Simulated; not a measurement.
# ZnO4: testing the lowest cell of a search, part 2 of 4

Aim: test the lowest cell that a structure search found for ZnO4, compute its properties.

DFT PBE, scalar-relativistic, plane waves, PAW. The steps go on from the part before.

## Step 3: Electronic structure at the relaxed geometry

input.yaml reads:

```yaml
crystal:
  lattice:
    - [6.1343460671, 0.0, 0.0046437375]
    - [0.0, 4.8429254587, 0.0]
    - [-1.3726869786, 0.0, 4.6314628836]
  atoms:
    - { symbol: Zn, position: [0.0, 0.5, 0.5] }
    - { symbol: Zn, position: [0.0, 1.0, 1.0] }
    - { symbol: O, position: [0.0326159795, 0.8977049524, 0.4088358251] }
    - { symbol: O, position: [0.9673840205, 0.1022950476, 0.5911641749] }
    - { symbol: O, position: [0.9673840205, 0.3977049524, 0.0911641749] }
    - { symbol: O, position: [0.0326159795, 0.6022950476, 0.9088358251] }
    - { symbol: O, position: [0.447421204, 0.0726994019, 0.0638123874], spin: 0.57 }
    - { symbol: O, position: [0.552578796, 0.9273005981, 0.9361876126], spin: 0.57 }
    - { symbol: O, position: [0.552578796, 0.5726994019, 0.4361876126], spin: 0.57 }
    - { symbol: O, position: [0.447421204, 0.4273005981, 0.5638123874], spin: 0.57 }
basis:
  ecutwfc: 420
kpoints:
  mp_grid: { grid: [6, 6, 8] }
  band_path:
    path:
      - [0.0, 0.0, 0.0]
      - [0.0, 0.5, 0.0]
      - [0.0, 0.5, 0.5]
      - [0.0, 0.0, 0.5]
      - [0.0, 0.0, 0.0]
      - [-0.5, 0.0, 0.5]
      - [-0.5, 0.5, 0.5]
      - [0.0, 0.5, 0.0]
      - [-0.5, 0.5, 0.0]
      - [-0.5, 0.0, 0.0]
      - [0.0, 0.0, 0.0]
    npoints: 14
hamiltonian:
  xc: pbe
scf:
  occupations: { method: gaussian, width: 0.1 }
  n_extra_bands: 25
output:
  forces: true
  stress: true
  eigenvalues: true
  populations: true
  dos: { projected: true, de: 0.02, nscf_kmesh: { grid: [8, 8, 10] } }
  bader: true
  write_density: true
  write_potential: true
  elf: true
  volumetric_format: npy
magnetization:
  spin_polarized: true
checkpoint:
  read: start.run
  write: ck
  compress: false
  write_wavefunctions: false
  write_every: 100000
```

The run is started by

```console
$ dft run input.yaml --threads 1 --pin off --max-ram 2560MiB --backend cpu --events-out ev --progress --plain --runs-dir out
```

Log:

```text
Warning: RAYON_NUM_THREADS=4 ignored (pool sized by the plan → 1); use --threads N
scf.n_extra_bands = 25 over 36 filled bands (N_el = 72.0): the run solves 61 bands
Engine: dft, x86_64-unknown-linux-gnu
Pseudopotentials: kind: paw
Pseudopotential: Zn, paw, valence charge 12, recommended cutoff 420 eV (normal), Zn.paw
Pseudopotential: O, paw, valence charge 6, recommended cutoff 420 eV (normal), O.paw
Functional definition: PBE
  parameter kappa = 0.804
  parameter beta = 0.06672455060314922
  exchange = pbe_x(kappa = kappa, mu = beta*pi^2/3)
  correlation = pbe_c(beta = beta)
Crystal: 10 atoms, lattice volume = 137.623 Å³
Basis set: ecut = 420 eV, 2687 PW (Γ), exchange–correlation on 90×72×72 points (8 copies of the dense FFT grid, shifted against one another)
Bands: 61, of which v1, the nominal top of the filled ones, is band 36 counted from 1 (35 counted from 0)
Symmetry: 4 space group operations
Space group: P21/c (ITA 14), of the structure as read, at distance tolerance 5.2e-5 Å
Magnetic group: BNS 14.75 (UNI 82), of the structure as read, at distance tolerance 5.2e-5 Å
k-points: 104 of 288
Non-local potential: Zn, projectors of the file, l = 0: 2, l = 1: 2, l = 2: 3, l = 3: 1
Non-local potential: O, projectors of the file, l = 0: 2, l = 1: 2, l = 2: 1
PAW form: soft (Blöchl's): semilocal exchange-correlation on the pseudo side does not see the compensation charge
PAW one-centre angular grid: Zn, 590 points (default); XC on 64 Gauss nodes
PAW one-centre angular grid: O, 110 points (default); XC on 64 Gauss nodes
Initial density: read from a saved state, or passed on in memory by an earlier SCF of this step, an earlier step, the calling program or the single point that the run made first
Stability of the state it starts from, as read at its close in the collinear treatment: not read negative (Ritz values of 1 − χ₀K, real part plus size of imaginary part, from 0.96 to 1.1, by its mixing steps under the symmetry group of the SCF that read it); its run was given moments
Starting moments: Σ|m| = 2.28 μB on 4 of 10 sites; this step starts from the density that it was given
Initial wavefunctions: pseudopotential atomic-orbital guess
Functional: x = pbe(κ = 0.804, μ = 0.2195149727645171), c = pbe(β = 0.06672455060314922)
iter 1 solved again at ethr=1.18e-7 eV; its pass at ethr=3.10e-3 eV (dr2=8.49e-5 eV) is discarded
SCF iter   1: F=—  HF=-11160.875424 eV  |F-HF|=—  |Δ(HF+E_count)|=         —  Δρ=2.37e-7 (↑1.77e-7 ↓2.37e-7)  dr2=6.66e-11  dr2_m=2.92e-11  M=3.841 μB ∫|m|=3.923 μB  β_m=0.30  ethr=1.18e-7  ⟨swp⟩=4.1  Hψ=90060  notcnv=0
eigensolver tolerance schedule: the retry pair's looser diagonalisation over-reported the residual by 1274092.63 of it (diagonalisation noise at an unbounded share of the residual, at the tolerance the schedule requests for it); recorded, not acted on — ethr = c·dr2/N_el stays at c = 1.0e-1
preconditioner: auto → none  [metal: Δε(μ)=0.010 eV  Ē_g=18.139 eV  σ=0.100 eV  W_gap=0.06  n_scr=30 (ndim 8)  ℏωp=26.9 eV  f_vac=0.190  D(μ)=2.28/eV (n_scr^D=12)]
SCF iter   2: F=-11160.875425 eV  HF=-11160.875425 eV  |F-HF|=1.51e-10  |Δ(HF+E_count)|=   3.88e-7  Δρ=1.92e-7 (↑1.92e-7 ↓1.11e-7)  dr2=8.34e-11  dr2_m=1.51e-11  M=3.841 μB ∫|m|=3.923 μB  ethr=1.00e-12  ⟨swp⟩=11.1  Hψ=70581  notcnv=0
SCF 1 converged in 2 iterations: F = -11160.875425 eV  dr2 = 8.34e-11
NSCF: frozen V_eff on 141 k-points
NSCF: frozen V_eff on 210 k-points
SCF converged after 2 iterations
Magnetization: 3.8408 μB (37.9204 up, 34.0796 down)
Absolute magnetization: 3.9259 μB (∫|ρ↑−ρ↓|, with the PAW one-centre terms)
Spin contamination: 0.0164 ħ² per cell (⟨S²⟩ above its minimum at these occupations)
Per-site moments (μB) at R_I (Å): [(0.009739395400298539, 0.821049751203283), (0.009739395400298338, 0.8210497512032829), (0.03503001562364654, 0.6002347918992527), (0.035030015623646625, 0.6002347918992527), (0.03503001562364659, 0.6002347918992528), (0.0350300156236465, 0.6002347918992528), (0.51739412336663, 0.5081414587775771), (0.5173941233666297, 0.5081414587775771), (0.5173941233666287, 0.5081414587775769), (0.5173941233666289, 0.5081414587775769)]
Free energy (F): -11160.875425 eV
Harris-Foulkes:  -11160.875425 eV  (|F-HF|=1.51e-10)
Internal energy: -11160.864014 eV  (E = F + TS)
E sigma→0 (E₀):  -11160.869719 eV
Entropy (-TS):   -0.011411 eV (-1.141 meV/atom)
Fermi energy:    3.621561 eV
--- Per-component energies (eV) ---
  E_band       = -360.791881
  E_kinetic    = 1636.268957
  E_local      = -7981.417199  (includes V_loc(G=0)·N_el)
  E_nonlocal   = 1627.305566
  E_hartree    = 3141.150974
  E_xc         = -849.614126
  E_vxc        = -836.887485  (∫ρ·V_xc dr)
  E_paw        = -4924.142781  (= ΣΔE_a)
  E_vpaw       = -1088.382054  (= ΣTr[D̂ρ^β])
  E_aug_tail   = 0.018228  (compensation charges beyond the density's cutoff)
  E_ewald      = -3810.433633
  E_smearing   = -0.011411  (= −TS)
  E_closure    = -0.000000  (closes the sum)
  Σ components = -11160.875425   (vs F -11160.875425, Δ=0.00e0)
--- Forces (eV/Å), atoms counted from 1 ---
  atom   1  Zn     0.00000000    -0.00000000    -0.00000000
  atom   2  Zn     0.00000000     0.00000000     0.00000000
  atom   3  O     -0.00085352     0.00157404     0.00122231
  atom   4  O      0.00085352    -0.00157404    -0.00122231
  atom   5  O      0.00085352     0.00157404    -0.00122231
  atom   6  O     -0.00085352    -0.00157404     0.00122231
  atom   7  O      0.00098984    -0.00072152    -0.00047995
  atom   8  O     -0.00098984     0.00072152     0.00047995
  atom   9  O     -0.00098984    -0.00072152     0.00047995
  atom  10  O      0.00098984     0.00072152    -0.00047995
  max |Σ_I F_I| component: 2.17e-19 eV/Å
--- Stress (GPa, compression-positive) ---
        0.030273       0.000000       0.021666
        0.000000       0.005349      -0.000000
        0.021666      -0.000000       0.015337
  P = ⅓ Tr σ = 0.0170 GPa (0.170 kbar)
--- Band table (eV; the first three rows and the last of 208) ---
  k-point 0 ↑: bands = ["-23.5488", "-23.4270", "-18.8251", "-18.3135", "-12.3078", "-12.2611", "-11.9007", "-11.8608", "-5.0877", "-4.8898", "-4.7523", "-4.5797", "-4.5676", "-4.4560", "-4.2645", "-4.1459", "-3.3338", "-3.0409", "-2.6989", "-2.6930", "-2.5942", "-2.5716", "-2.5013", "-2.5004", "-2.3580", "-2.2698", "-2.1426", "-1.4854", "-0.8694", "-0.7729", "-0.3312", "1.5356", "1.6878", "2.0256", "2.3276", "2.8400", "3.0393", "3.8920", "6.9900", "7.1261", "7.3473", "9.6671", "10.1885", "10.5885", "11.6706", "12.4462", "12.4994", "13.3928", "13.9909", "14.3390", "14.4065", "14.4150", "16.3347", "16.4862", "16.5153", "16.6688", "17.1450", "17.6199", "17.9624", "18.7493", "19.0248"]
  k-point 1 ↑: bands = ["-23.5441", "-23.4315", "-18.8018", "-18.3277", "-12.3236", "-12.2871", "-11.9001", "-11.8635", "-5.1062", "-4.8341", "-4.7307", "-4.7056", "-4.5110", "-4.4682", "-4.2402", "-4.1442", "-3.4063", "-3.1822", "-2.7423", "-2.7014", "-2.6779", "-2.5516", "-2.5119", "-2.4265", "-2.2016", "-2.1526", "-2.1476", "-1.3903", "-0.8482", "-0.6943", "-0.2574", "1.5733", "1.7034", "2.0288", "2.3050", "2.8098", "2.9904", "3.7266", "6.5544", "7.2773", "7.6406", "9.6828", "10.0364", "10.5698", "11.6876", "12.4225", "12.4803", "13.2012", "14.0751", "14.3329", "14.5101", "14.8320", "15.7959", "16.2911", "16.3216", "17.1269", "17.2108", "17.2812", "18.4348", "18.7767", "19.3349"]
  k-point 2 ↑: bands = ["-23.5306", "-23.4444", "-18.7363", "-18.3711", "-12.3631", "-12.3474", "-11.8981", "-11.8704", "-5.1381", "-4.8675", "-4.7004", "-4.6845", "-4.6098", "-4.4197", "-4.1856", "-4.1321", "-3.4769", "-3.4311", "-2.7856", "-2.7236", "-2.7142", "-2.6183", "-2.5389", "-2.3502", "-2.1672", "-2.0070", "-1.8513", "-1.1699", "-0.8183", "-0.6598", "0.1439", "1.6795", "1.7474", "2.0374", "2.2359", "2.7289", "2.8676", "3.2648", "6.2632", "7.0669", "8.1717", "9.7086", "9.7486", "10.4432", "11.7270", "12.2475", "12.5658", "13.0539", "14.1983", "14.4062", "14.6948", "15.1770", "15.6765", "15.8874", "15.9726", "16.5797", "17.6201", "18.0676", "18.7094", "18.9667", "19.2670"]
  k-point 103 ↓: bands = ["-22.3897", "-22.3897", "-18.4264", "-18.4264", "-12.5529", "-12.5529", "-10.2897", "-10.2897", "-4.4332", "-4.4332", "-3.9013", "-3.9013", "-3.5294", "-3.5294", "-3.4320", "-3.4320", "-2.8782", "-2.8782", "-2.5742", "-2.5742", "-2.4550", "-2.4550", "-2.3683", "-2.3683", "-2.0430", "-2.0430", "-0.7984", "-0.7984", "0.0877", "0.0877", "1.1369", "1.1369", "2.3013", "2.3013", "3.8924", "3.8924", "4.1680", "4.1680", "6.9810", "6.9810", "9.3820", "9.3820", "10.3587", "10.3587", "11.2776", "11.2776", "12.1831", "12.1831", "14.1005", "14.1005", "15.9255", "15.9255", "17.0050", "17.0050", "17.3971", "17.3971", "18.5610", "18.5610", "19.1779", "19.1779", "20.7520"]
--- Löwdin populations: 10 sites ---
  site symbol       q [e]    m [muB]
     0     Zn     10.5055     0.0043
     1     Zn     10.5055     0.0043
     2      O      6.6029     0.0457
     3      O      6.6029     0.0457
     4      O      6.6029     0.0457
     5      O      6.6029     0.0457
     6      O      6.0147     0.9101
     7      O      6.0147     0.9101
     8      O      6.0147     0.9101
     9      O      6.0147     0.9101
  spilling = 0.007208 (of n_electrons = 72.000000)
--- Bader charges: 10 sites ---
  site symbol  charge [e]  shift [e]    m [muB]
     0     Zn      1.3362     0.0106     0.0124
     1     Zn      1.3362     0.0106     0.0124
     2      O     -0.5994     0.0053     0.0466
     3      O     -0.5994     0.0053     0.0466
     4      O     -0.5994     0.0053     0.0466
     5      O     -0.5994     0.0053     0.0466
     6      O     -0.0687     0.0000     0.9073
     7      O     -0.0687     0.0000     0.9073
     8      O     -0.0687     0.0000     0.9073
     9      O     -0.0687     0.0000     0.9073
  estimated error of the sums over rays = 2.0e-4 e
```

Run time: 11 min. Hardware: 1 thread of Intel Xeon at 2.50GHz (Skylake/Cascade Lake), shared host; peak memory 1.6 GiB.

start.run is the saved state of the run that this one goes on from.

Site by site:

| atom | moment in the atom's sphere (μB) | Löwdin electrons | Bader charge (e) | Bader volume (Å³) |
| --- | --- | --- | --- | --- |
| Zn1 | 0.01 | 10.51 | +1.34 | 11.0 |
| Zn2 | 0.01 | 10.51 | +1.34 | 11.0 |
| O3 | 0.04 | 6.60 | -0.60 | 13.4 |
| O4 | 0.04 | 6.60 | -0.60 | 13.4 |
| O5 | 0.04 | 6.60 | -0.60 | 13.4 |
| O6 | 0.04 | 6.60 | -0.60 | 13.4 |
| O7 | 0.52 | 6.01 | -0.07 | 15.4 |
| O8 | 0.52 | 6.01 | -0.07 | 15.4 |
| O9 | 0.52 | 6.01 | -0.07 | 15.4 |
| O10 | 0.52 | 6.01 | -0.07 | 15.4 |

The Löwdin counts miss 0.52 of the 72 electrons, which the atomic orbitals do not span, so they are no charges.

From bands.tsv, the levels nearest the Fermi level at the path's corners, in eV from the Fermi level:

| point | band 33 dn | band 34 dn | band 37 up | band 38 up | band 35 dn | band 36 dn | band 37 dn | band 38 dn |
| --- | --- | --- | --- | --- | --- | --- | --- | --- |
| Γ | -0.69 | -0.03 | -0.58 | 0.27 | 0.30 | 0.33 | 0.48 | 0.86 |
| Z | -0.85 | -0.85 | -0.80 | -0.80 | 0.34 | 0.34 | 0.49 | 0.49 |
| D | -1.15 | -1.15 | -1.28 | -1.28 | 0.16 | 0.16 | 0.56 | 0.56 |
| B | -0.88 | -0.88 | -0.96 | -0.96 | 0.28 | 0.28 | 0.46 | 0.46 |
| Γ | -0.69 | -0.03 | -0.58 | 0.27 | 0.30 | 0.33 | 0.48 | 0.86 |
| A | -0.99 | -0.99 | -0.82 | -0.82 | 0.26 | 0.26 | 0.50 | 0.50 |
| E | -1.32 | -1.32 | -1.03 | -1.03 | 0.27 | 0.27 | 0.55 | 0.55 |
| Z | -0.85 | -0.85 | -0.80 | -0.80 | 0.34 | 0.34 | 0.49 | 0.49 |
| C2 | -0.83 | -0.83 | -0.88 | -0.88 | 0.21 | 0.21 | 0.39 | 0.39 |
| Y2 | -0.53 | -0.22 | -0.65 | 0.27 | 0.12 | 0.20 | 0.33 | 0.82 |
| Γ | -0.69 | -0.03 | -0.58 | 0.27 | 0.30 | 0.33 | 0.48 | 0.86 |

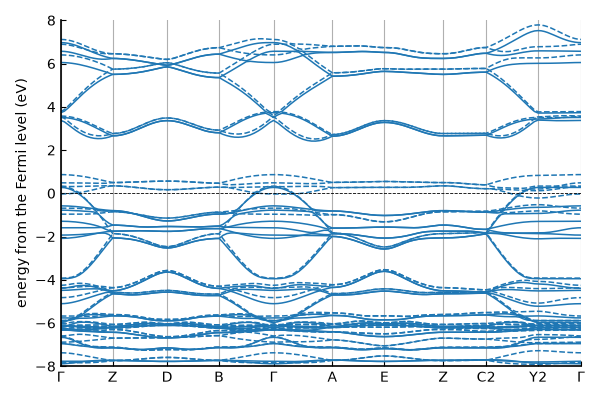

Bands along the path. Spin down is dashed. Deeper bands lie below the window drawn.

States per cell in windows of 1 eV, from dos.tsv and pdos.tsv (zero at the Fermi level):

```
from  to  total  Zn 4s  Zn 3d  O 2p
  -8  -7   7.23   0.05   1.53  5.04
  -7  -6  15.77   0.04  10.50  5.06
  -6  -5   6.43   0.10   4.44  1.76
  -5  -4   5.79   0.17   1.26  4.19
  -4  -3   1.98   0.09   0.58  1.21
  -3  -2   1.72   0.06   0.15  1.46
  -2  -1   5.82   0.03   0.18  5.51
  -1   0   3.54   0.02   0.19  3.26
   0   1   4.01   0.02   0.04  3.89
   1   2   0.00   0.00   0.00  0.00
   2   3   1.90   0.54   0.02  0.96
   3   4   2.13   0.35   0.02  1.39
   4   5   0.68   0.21   0.00  0.35
   5   6   2.65   0.86   0.02  1.09
```

Below -8 eV lie 24 or so more states.

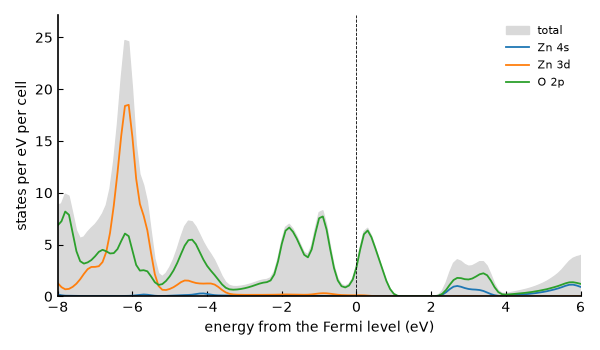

Total and projected density of states, smoothed over about 0.40 eV.

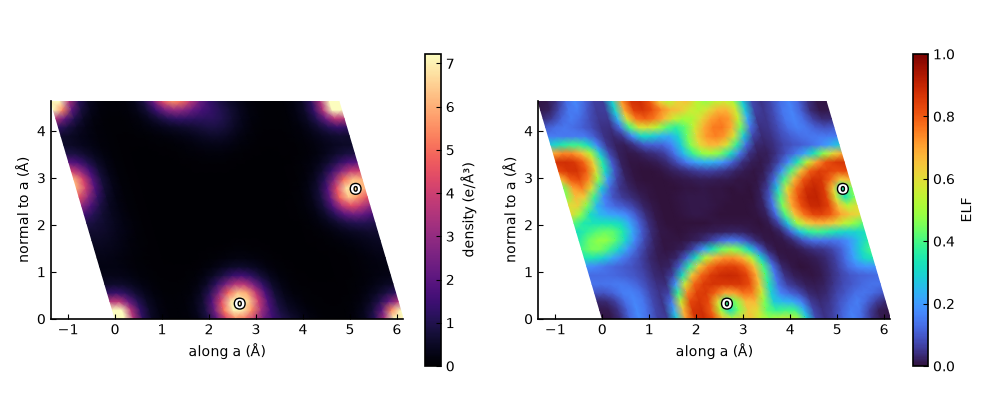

Density (left) and ELF (right) in a lattice plane of the grid's cell (edges 6.13 and 4.83 Å, at 0.073 of the third edge), which holds O. Only atoms in the plane are labelled; the density scale stops at 7.22 e/Å³. Both are smooth fields of the valence electrons: close to the nuclei they are not physical.

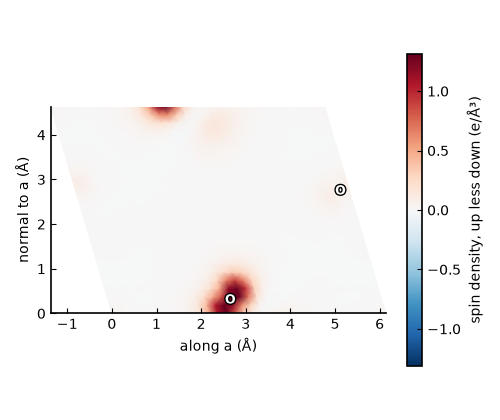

Spin density in a lattice plane of the grid's cell (edges 6.13 and 4.83 Å, at 0.073 of the third edge), which holds O.

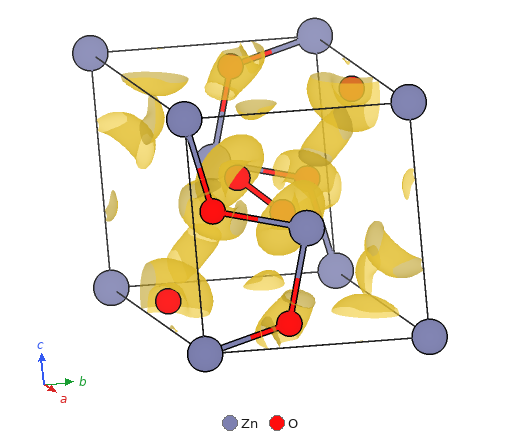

Surface of ELF = 0.81, drawn in one cell.

The highest ELF values outside the cores: 0.91 beside O, off the lines to its neighbours, 0.6 Å from O; 0.87 in the shell around O, 0.6 Å from O; 0.75 on the O–O line, 0.6 Å from O.

(Part 2 of 4 ends here.)
